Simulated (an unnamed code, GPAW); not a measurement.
## Ballistic transport through a Sb chain with a Na atom on top of one atom, cheap and dear

Aim: T(E), conductance and thermopower of a Sb chain with a Na atom on top of one atom, and what cheaper settings cost in accuracy.

Method: unnamed-code plane waves; Landauer transmission by layers, zero bias, in the first sound run; inputs show where later runs differ, in GPAW 26.7.0 and the unnamed code.

## (1) Starting point

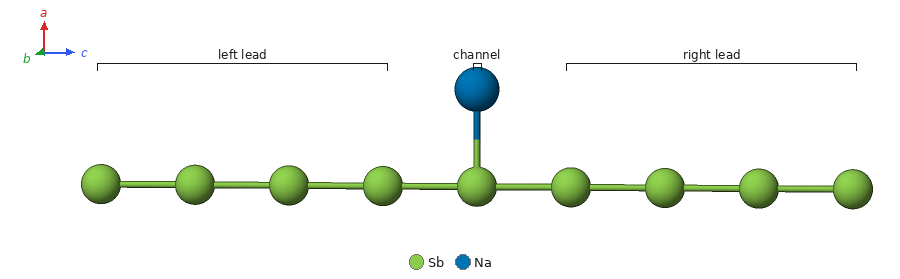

The starting structure, seen from the side, with the c axis across the page (antimony green, sodium blue).

The cell holds 10 atoms: 9 Sb and 1 Na. Cell: a = 9.000 Å, b = 9.000 Å, c = 24.750 Å, α = 90.0°, β = 90.0°, γ = 90.0°. Regions: left lead, 4 atoms (4 Sb); channel, 2 atoms (1 Sb and 1 Na); right lead, 4 atoms (4 Sb). Vacuum lies along a and b. The structure is stacked along c, and the current runs across the ab planes.

Structure file:

```cif
data_structure
_symmetry_space_group_name_H-M 'P 1'
_symmetry_Int_Tables_number 1
_cell_length_a 9.0000
_cell_length_b 9.0000
_cell_length_c 24.7500
_cell_angle_alpha 90.000
_cell_angle_beta 90.000
_cell_angle_gamma 90.000
_cell_volume 2004.75
loop_
_atom_site_label
_atom_site_type_symbol
_atom_site_fract_x
_atom_site_fract_y
_atom_site_fract_z
_atom_site_occupancy
Sb1 Sb 0.50000 0.50000 0.05556 1
Sb2 Sb 0.50000 0.50000 0.16667 1
Sb3 Sb 0.50000 0.50000 0.27778 1
Sb4 Sb 0.50000 0.50000 0.38889 1
Sb5 Sb 0.50000 0.50000 0.50000 1
Na6 Na 0.81380 0.50000 0.50000 1
Sb7 Sb 0.50000 0.50000 0.61111 1
Sb8 Sb 0.50000 0.50000 0.72222 1
Sb9 Sb 0.50000 0.50000 0.83333 1
Sb10 Sb 0.50000 0.50000 0.94444 1
```

## (2) Plane waves, PBE

A plane-wave run comes first: its basis does not favour the atoms, so it serves as the reference for the orbital bases.

input.yaml reads:

```yaml
crystal:
  lattice:
    - [9.0, 0.0, 0.0]
    - [0.0, 9.0, 0.0]
    - [0.0, 0.0, 24.75]
  atoms:
    - { symbol: Sb, position: [0.5, 0.5, 0.0555555556] }
    - { symbol: Sb, position: [0.5, 0.5, 0.1666666667] }
    - { symbol: Sb, position: [0.5, 0.5, 0.2777777778] }
    - { symbol: Sb, position: [0.5, 0.5, 0.3888888889] }
    - { symbol: Sb, position: [0.5, 0.5, 0.5] }
    - { symbol: Na, position: [0.8138, 0.5, 0.5] }
    - { symbol: Sb, position: [0.5, 0.5, 0.6111111111] }
    - { symbol: Sb, position: [0.5, 0.5, 0.7222222222] }
    - { symbol: Sb, position: [0.5, 0.5, 0.8333333333] }
    - { symbol: Sb, position: [0.5, 0.5, 0.9444444444] }
kpoints:
  mp_grid: { grid: [1, 1, 3] }
hamiltonian:
  xc: pbe
scf:
  occupations: { method: fermi_dirac, width: 0.1 }
output:
  transmission:
    leads: [[0, 1]]
    e_range: [-2, 2]
    de: 0.05
    kmesh: [1, 1]
    reduced_basis: true
  write_potential: true
  write_density: true
  volumetric_format: npy
  elf: true
```

Command:

```bash
$ dft run input.yaml --threads 2 --pin off --max-ram 4096MiB --backend cpu --events-out ev --progress --plain --runs-dir out
```

Numbers of over 12 decimals in the logs are rounded to 6 here.

Log:

```text
Engine: dft, aarch64-unknown-linux-gnu
Pseudopotentials: kind: paw
Pseudopotential: Sb, paw, valence charge 15, recommended cutoff 420 eV (normal), Sb.paw
Pseudopotential: Na, paw, valence charge 9, recommended cutoff 420 eV (normal), Na.paw
Functional definition: PBE
  parameter kappa = 0.804
  parameter beta = 0.066725
  exchange = pbe_x(kappa = kappa, mu = beta*pi^2/3)
  correlation = pbe_c(beta = beta)
Crystal: 10 atoms, lattice volume = 2004.750 Å³
Basis set: ecut = 420 eV, 39127 PW (Γ)
Bands: 87, of which v1, the nominal top of the filled ones, is band 72 counted from 1 (71 counted from 0)
Symmetry: 4 space group operations
Space group: Pmm2 (ITA 25), of the structure as read, at distance tolerance 1.3e-4 Å
k-points: 2 of 3
Non-local potential: Sb, projectors of the file, l = 0: 2, l = 1: 2, l = 2: 2, l = 3: 2
Non-local potential: Na, projectors of the file, l = 0: 3, l = 1: 2, l = 2: 1
PAW form: soft (Blöchl's): semilocal exchange-correlation on the pseudo side does not see the compensation charge
PAW one-centre angular grid: Sb, 590 points (default); XC on 64 Gauss nodes
PAW one-centre angular grid: Na, 110 points (default); XC on 64 Gauss nodes
Initial density: superposition of atomic densities (neutral atoms: chi_scale 0, normalization atom), corrected by the library's trained network
Initial wavefunctions: pseudopotential atomic-orbital guess
Functional: x = pbe(κ = 0.804, μ = 0.219515), c = pbe(β = 0.066725)
SCF iter   1: F=—  HF=-59837.565492 eV  |F-HF|=—  |Δ(HF+E_count)|=         —  Δρ=2.60e-3  dr2=2.33e0  ethr=1.77e-3  ⟨swp⟩=9.5  Hψ=709  notcnv=0  defer=1
preconditioner: auto → LDOS  [metal: Δε(μ)=0.071 eV  Ē_g=6.252 eV  σ=0.100 eV  W_gap=0.18  n_scr=200 (ndim 8)  ℏωp=5.6 eV  f_vac=0.719  D(μ)=7.68/eV (n_scr^D=18)  β→1.0]
SCF iter   2: F=—  HF=-59837.357481 eV  |F-HF|=—  |Δ(HF+E_count)|=   2.08e-1  Δρ=9.75e-4  dr2=3.42e-2  ethr=1.62e-3  ⟨swp⟩=4.5  Hψ=245  notcnv=0  defer=3
SCF iter   3: F=—  HF=-59837.363068 eV  |F-HF|=—  |Δ(HF+E_count)|=   5.59e-3  Δρ=5.58e-4  dr2=7.52e-3  ethr=2.38e-5  ⟨swp⟩=2.5  Hψ=341  notcnv=0  defer=3
SCF iter   4: F=—  HF=-59837.361156 eV  |F-HF|=—  |Δ(HF+E_count)|=   1.91e-3  Δρ=8.06e-5  dr2=2.72e-4  ethr=5.22e-6  ⟨swp⟩=2.0  Hψ=314  notcnv=0  defer=3
SCF iter   5: F=—  HF=-59837.361160 eV  |F-HF|=—  |Δ(HF+E_count)|=   3.90e-6  Δρ=3.53e-5  dr2=3.73e-5  ethr=1.89e-7  ⟨swp⟩=2.0  Hψ=293  notcnv=0  defer=3
SCF iter   6: F=—  HF=-59837.361323 eV  |F-HF|=—  |Δ(HF+E_count)|=   1.62e-4  Δρ=1.41e-5  dr2=3.98e-6  ethr=2.59e-8  ⟨swp⟩=2.0  Hψ=317  notcnv=0  defer=3
SCF iter   7: F=—  HF=-59837.361324 eV  |F-HF|=—  |Δ(HF+E_count)|=   1.02e-6  Δρ=3.63e-6  dr2=3.88e-7  ethr=2.76e-9  ⟨swp⟩=2.0  Hψ=318  notcnv=0  defer=3
SCF iter   8: F=-59837.361324 eV  HF=-59837.361324 eV  |F-HF|=1.44e-8  |Δ(HF+E_count)|=   1.49e-7  Δρ=1.19e-6  dr2=4.45e-8  ethr=6.94e-11  ⟨swp⟩=16.0  Hψ=543  notcnv=0
SCF 1 converged in 8 iterations: F = -59837.361324 eV  dr2 = 4.45e-8
  greatest PAW one-centre occupation: 0.999 electrons in one spin orbital (limit 2), on the Na atom at site 5 (counted from 0), in its partial waves of l = 0
transmission: 32 of 192 steps passed
transmission: 64 of 192 steps passed
[...]
transmission: 192 of 192 steps passed
WARN: The output density's exchange-correlation potential varies sharply where the density is thin. Do not read a vacuum level from v_tot or v_xc, or from such a field of the output density. On a cell that repeats whose density bears no net charge and no dipole along the vacuum's axis use v_es (v_loc + v_h of the components); under efield.dipole_correction with no amplitude use v_es + v_field, which holds any externa [...]
SCF converged after 8 iterations
Free energy (F): -59837.361324 eV
Harris-Foulkes:  -59837.361324 eV  (|F-HF|=1.44e-8)
Internal energy: -59837.121916 eV  (E = F + TS)
E sigma→0 (E₀):  -59837.241620 eV
Entropy (-TS):   -0.239408 eV (-23.941 meV/atom)
Fermi energy:    -2.476571 eV
--- Per-component energies (eV) ---
  E_band       = -3399.141839
  E_kinetic    = 1969.731646
  E_local      = -36374.584340  (includes V_loc(G=0)·N_el)
  E_nonlocal   = 3371.833445
  E_hartree    = 16507.362391
  E_xc         = -1271.266566
  E_vxc        = -896.843357  (∫ρ·V_xc dr)
  E_paw        = -41437.826263  (= ΣΔE_a)
  E_vpaw       = -4484.016432  (= ΣTr[D̂ρ^β])
  E_aug_tail   = -0.000045  (compensation charges beyond the density's cutoff)
  E_ewald      = -2602.372183
  E_smearing   = -0.239408  (= −TS)
  E_closure    = 0.000000  (closes the sum)
  Σ components = -59837.361324   (vs F -59837.361324, Δ=0.00e0)
--- Band table (eV) ---
  k-point 0: bands = [... 68 lower, -3.1808, -3.1615, -2.9689, -2.9671, -2.1412, -2.0750, -2.0275, -2.0077, ... 11 higher]
  k-point 1: bands = [... 68 lower, -3.4725, -2.9104, -2.8230, -2.5237, -2.4350, -1.8796, -1.6795, -1.5878, ... 11 higher]
--- Transmission ---
  basis      : 717 plane waves across, 32 finite elements along
  points     : 1, standing for a mesh of 1 x 1
  energies   : 81 from -2.000000 to 2.000000 eV about the Fermi level, 0.050000 eV apart; the leads are filled to 0.000000 eV, and channels, transmission and decay are at 0.000000 eV
  crystal 0  : Sb1, at the sites [0, 1], period 2.7500 Å, over 22.00 Å; its Hamiltonian steps by up to 38.0 meV: too much for a lead, lay more layers or, if its atoms are ordered, name the step of that order
    offset         : up to 0.0000 Å between an atom of the period and one for which it stands
    channels       : 3.000000e0 a spin
    conductance    : none, the energies end too early or step too widely for 300 K: set another output.transmission.e_range or a lower de, or, where they end at an eighth of basis.ecutwfc, a higher one
  junction   : crystal 0 to crystal 0, 0.70 to 22.70 Å
    transmission   : 2.979071e0 a spin
    error estimate : 1.941675e-4 a spin from the reduction of the transverse basis, at the most 1.216061e-3 at -1.600000 eV
    conductance    : none, the energies end too early or step too widely for 300 K: set another output.transmission.e_range or a lower de, or, where they end at an eighth of basis.ecutwfc, a higher one
```

Wall time 2 min (2 threads of Arm Neoverse V2, shared host); peak memory 1.9 GiB.

Reading the cycles: dr2 is the Hartree energy of the density residual (eV), the measure of convergence; HF is the Harris–Foulkes estimate of the energy, which meets the free energy F at convergence.

This step gave:

| Item | Value |
| --- | --- |
| free energy | -59837.3613 eV |
| smearing term TS | 0.2394 eV |
| symmetry operations | 4 |
| lead level | 0 eV from the Fermi level |
| transmission at the Fermi level (one spin) | 2.979 |
| open channels of the lead at the Fermi level (one spin) | 3 |
| step of the potential along the lead | 38 meV |
| offset of the lead | 0 Å |

One spin. Table of transmission, zone mean by energy, zero at the Fermi level:

| energy (eV) | transmission, zone mean |
| --- | --- |
| -2.0000 | 0.999 |
| -1.7500 | 1.000 |
| -1.5000 | 2.67 |
| -1.2500 | 2.90 |
| -1.0000 | 2.95 |
| -0.7500 | 2.97 |
| -0.5000 | 2.98 |
| -0.2500 | 2.98 |
| -0.2000 | 2.98 |
| 0.0000 | 2.98 |
| 0.2500 | 2.97 |
| 0.5000 | 2.96 |
| 0.7500 | 2.94 |
| 1.0000 | 2.89 |
| 1.2500 | 2.80 |
| 1.5000 | 2.06 |
| 1.5500 | 2.86 |
| 1.7500 | 2.35 |
| 2.0000 | 1.000 |

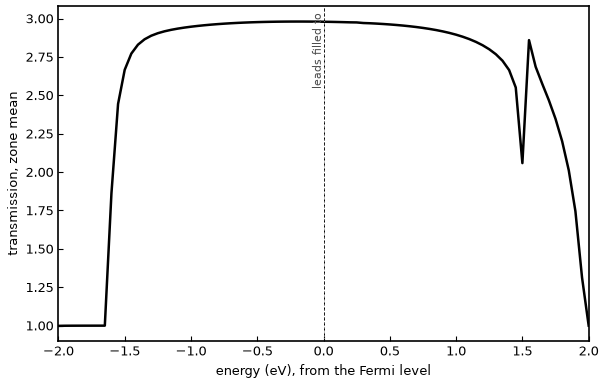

Transmission, zone mean, plotted against energy.

One spin. Open channels, zone mean against energy, zero at the Fermi level:

| energy (eV) | open channels, zone mean |
| --- | --- |
| -2.000 | 1 |
| -1.800 | 1 |
| -1.600 | 3 |
| -1.400 | 3 |
| -1.200 | 3 |
| -1.000 | 3 |
| -0.800 | 3 |
| -0.600 | 3 |
| -0.400 | 3 |
| -0.200 | 3 |
| 0.000 | 3 |
| 0.200 | 3 |
| 0.400 | 3 |
| 0.600 | 3 |
| 0.800 | 3 |
| 1.000 | 3 |
| 1.200 | 3 |
| 1.400 | 3 |
| 1.600 | 3 |
| 1.800 | 3 |
| 2.000 | 1 |

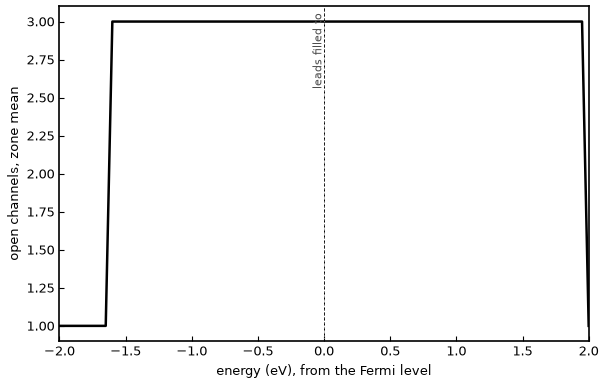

Open channels, zone mean, plotted against energy.

Crystal 0, spin -, k parallel (0, 0); distinct values, listed up to 1.5 1/Å. The Im kz of the slowest decaying states by energy, zero at the Fermi level:

| energy (eV) | decay 1 (Å⁻¹) | decay 2 (Å⁻¹) | decay 3 (Å⁻¹) | decay 4 (Å⁻¹) |
| --- | --- | --- | --- | --- |
| -2.000 | 0.301 | 0.301 | 1.22 | 1.34 |
| -1.500 | 1.16 | 1.29 | 1.36 | 1.36 |
| -1.000 | 1.10 | 1.24 | 1.32 | 1.32 |
| -0.500 | 1.04 | 1.18 | 1.27 | 1.27 |
| 0.000 | 0.974 | 1.12 | 1.21 | 1.22 |
| 0.500 | 0.903 | 1.06 | 1.16 | 1.17 |
| 1.000 | 0.825 | 0.998 | 1.10 | 1.11 |
| 1.500 | 0.739 | 0.928 | 1.03 | 1.06 |
| 2.000 | 0.0406 | 0.0418 | 0.642 | 0.854 |

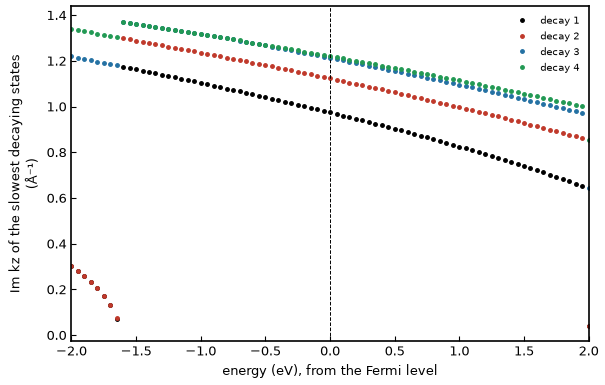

Im kz of the slowest decaying states, plotted against energy.

Crystal 0, spin -, k parallel (0, 0). Table of Re kz of states that move upwards by energy, zero at the Fermi level:

| energy (eV) | channel 1 (Å⁻¹) | channel 2 (Å⁻¹) | channel 3 (Å⁻¹) |
| --- | --- | --- | --- |
| -2.0000 | -0.891 | - | - |
| -1.7500 | -0.869 | - | - |
| -1.5000 | -0.848 | 0.177 | 0.178 |
| -1.2500 | -0.827 | 0.306 | 0.307 |
| -1.0000 | -0.806 | 0.396 | 0.397 |
| -0.7500 | -0.786 | 0.471 | 0.471 |
| -0.5000 | -0.766 | 0.536 | 0.536 |
| -0.2500 | -0.746 | 0.595 | 0.595 |
| 0.0000 | -0.727 | 0.650 | 0.651 |
| 0.2500 | -0.708 | 0.703 | 0.703 |
| 0.5000 | -0.688 | 0.753 | 0.753 |
| 0.7500 | -0.670 | 0.802 | 0.803 |
| 1.0000 | -0.651 | 0.851 | 0.852 |
| 1.2500 | -0.632 | 0.902 | 0.902 |
| 1.5000 | -0.614 | 0.956 | 0.956 |
| 1.7500 | -0.596 | 1.02 | 1.02 |
| 2.0000 | -0.578 | - | - |

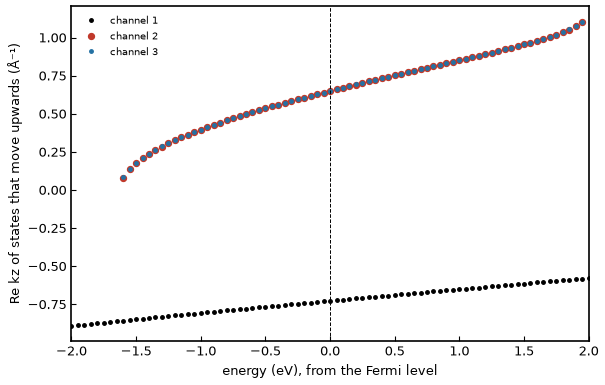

Re kz of states that move upwards, plotted against energy.

The electrostatic potential energy of an electron (with the applied field's), less the Fermi level, planar mean oscillates, so the rows of the table below give means over windows of 2.75 Å about each position, cut where the curve ends. Its maxima inside the range that stand out by 2 % of the span (Å: eV): 2.8: 4.45, 5.5: 4.36, 8.2: 4.10, 10.9: 3.31, 13.9: 3.31, 16.5: 4.10, 19.2: 4.36, 22.0: 4.45. Its minima: 1.4: 3.10, 4.1: 3.05, 6.9: 2.90, 9.8: 2.44, 12.4: 0.498, 15.0: 2.44, 17.9: 2.90, 20.6: 3.05, 23.4: 3.10.

Table of electrostatic potential energy of an electron (with the applied field's), less the Fermi level, planar mean by z; means over each step:

| z (Å) | electrostatic potential energy of an electron (with the applied field's), less the Fermi level, planar mean (eV) |
| --- | --- |
| 1.38 | 3.74 |
| 4.12 | 3.69 |
| 6.88 | 3.53 |
| 9.62 | 3.06 |
| 12.38 | 1.95 |
| 15.12 | 3.06 |
| 17.88 | 3.53 |
| 20.62 | 3.69 |
| 23.38 | 3.70 |

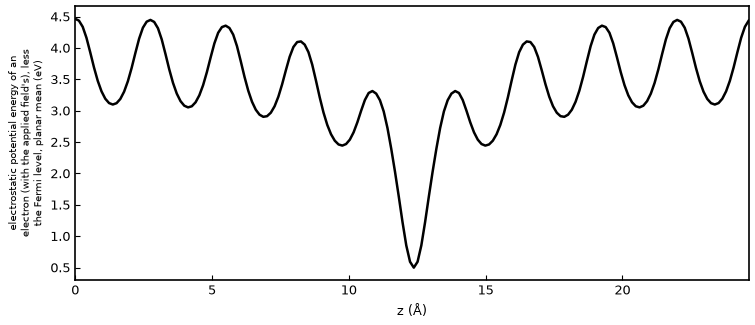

Electrostatic potential energy of an electron (with the applied field's), less the Fermi level, planar mean, plotted against z.

The valence density, planar mean oscillates, so the rows of the table below give means over windows of 2.75 Å about each position, cut where the curve ends. Its maxima inside the range that stand out by 2 % of the span (Å: e/Å³): 1.4: 0.184, 4.1: 0.184, 6.9: 0.184, 9.6: 0.185, 12.4: 0.326, 15.1: 0.185, 17.9: 0.184, 20.6: 0.184, 23.4: 0.184. Its minima: 2.8: 0.0173, 5.5: 0.0173, 8.2: 0.0175, 11.0: 0.0186, 13.8: 0.0186, 16.5: 0.0175, 19.2: 0.0173, 22.0: 0.0173.

Table of valence density, planar mean by z; means over each step:

| z (Å) | valence density, planar mean (e/Å³) |
| --- | --- |
| 1.38 | 0.0674 |
| 4.12 | 0.0674 |
| 6.88 | 0.0675 |
| 9.62 | 0.0681 |
| 12.38 | 0.106 |
| 15.12 | 0.0681 |
| 17.88 | 0.0675 |
| 20.62 | 0.0674 |
| 23.38 | 0.0700 |

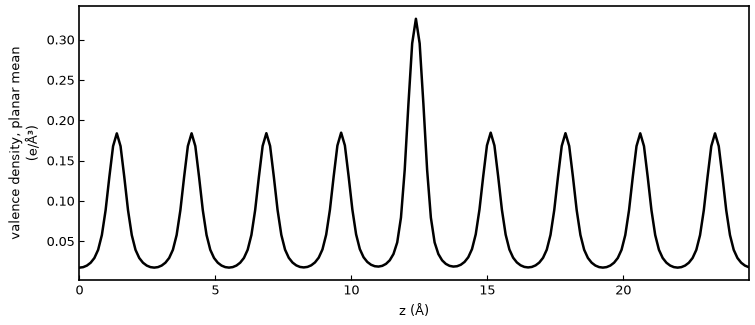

Valence density, planar mean against z.

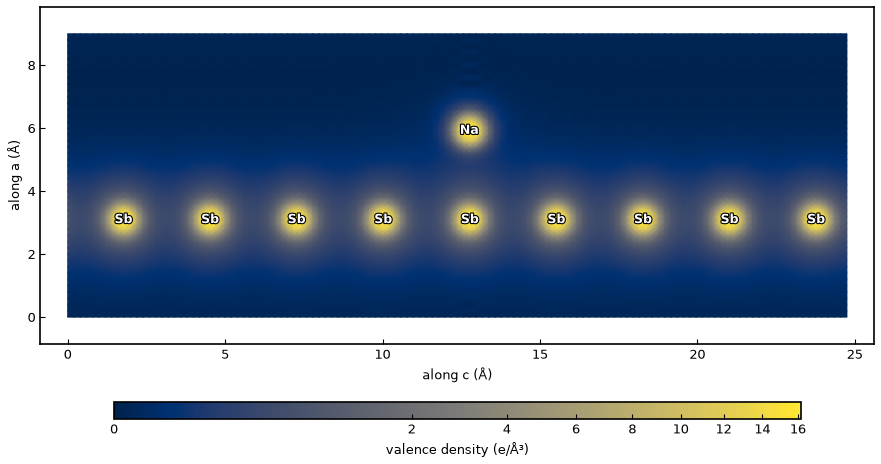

Valence density in the ca plane at fractional y = 0.500, with atoms of Sb and Na within 0.2 Å of it. It is the smooth field of the valence electrons, not physical close to the nuclei. The colour scale is stretched toward low values.

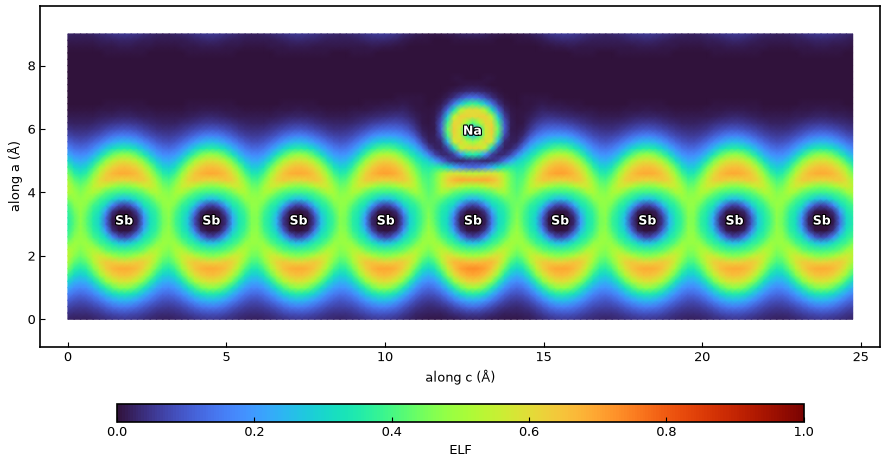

ELF in the ca plane at fractional y = 0.500, with atoms of Sb and Na within 0.2 Å of it. It is the smooth field of the valence electrons, not physical close to the nuclei.

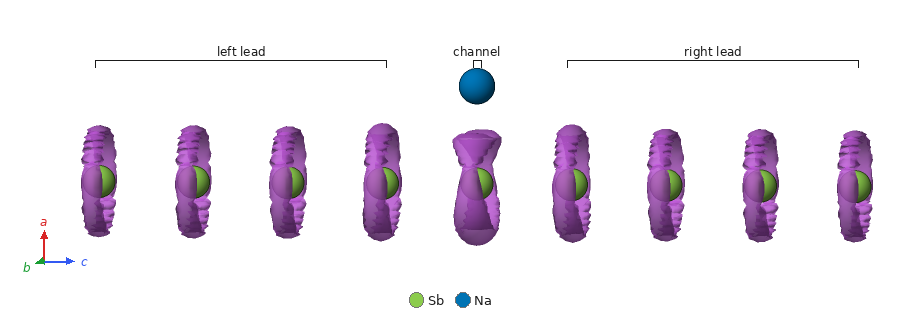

Surface of ELF = 0.67.

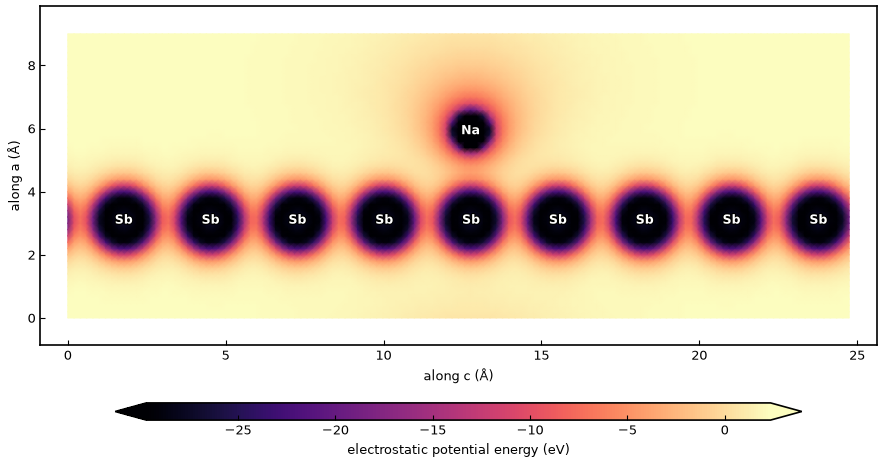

Electrostatic potential energy in the ca plane at fractional y = 0.500, with atoms of Sb and Na within 0.2 Å of it. With pseudopotentials it is smooth inside the atoms' cores, unlike the true potential.

T at the Fermi level is 2.98; the potential still steps by 38 meV from one lead period to the next, more than the program accepts for a lead, so the cell is too short for a firm reference, and the program's own error estimates apply.

[end of part 1 of 3]

[Logs are printed without paths, hosts, clocks, repeated set-up lines and the standing remarks that a program may print on its own settings, such as how far it seeks lower states.]

[Hosts, paths, dates, database ids (printed as entryN), source tags and the programs' standing remarks are cut or masked in the printed files.]
